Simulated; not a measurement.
# The network of 53CaO–47P₂O₅ (mol %) glass

A 53CaO–47P₂O₅ (mol %) glass at 2.60 g/cm³. 83 atoms were held at 4000 K as a melt, then quenched to 300 K at 500 K/ps, with the pair potential of Pedone and co-workers (2006). After that cell and atoms were relaxed with PBE, which took the density from 2.46 to 2.60 g/cm³.

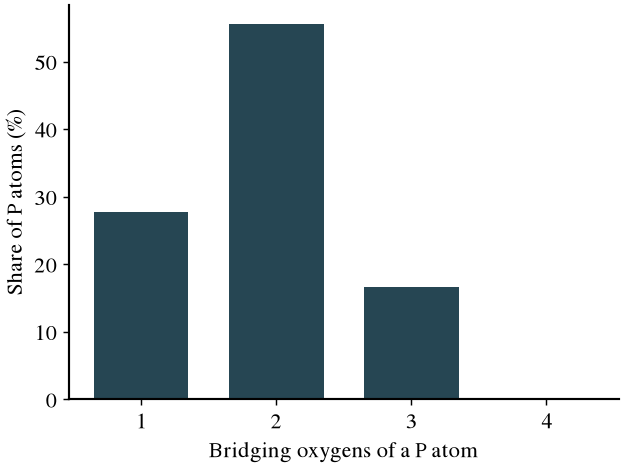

All 18 P atoms have four oxygen neighbours. Bonds to Ca aren't counted here. An oxygen bridges where it is bound to two or more P atoms: 17 of the 55 oxygens do, 38 hang on one such atom. On average a P atom has 1.89 bridging oxygens. Neighbouring units (each a P atom with its oxygens) share one corner each, never an edge.

Unless a measurement is named, the values are calculated.

The run (cell relaxation, PBE, Ca10P18O55, 83 atoms, k-mesh 1×1×1, cutoff 420 eV) took 6.4 min on 4 threads of Arm Neoverse V1, shared host.
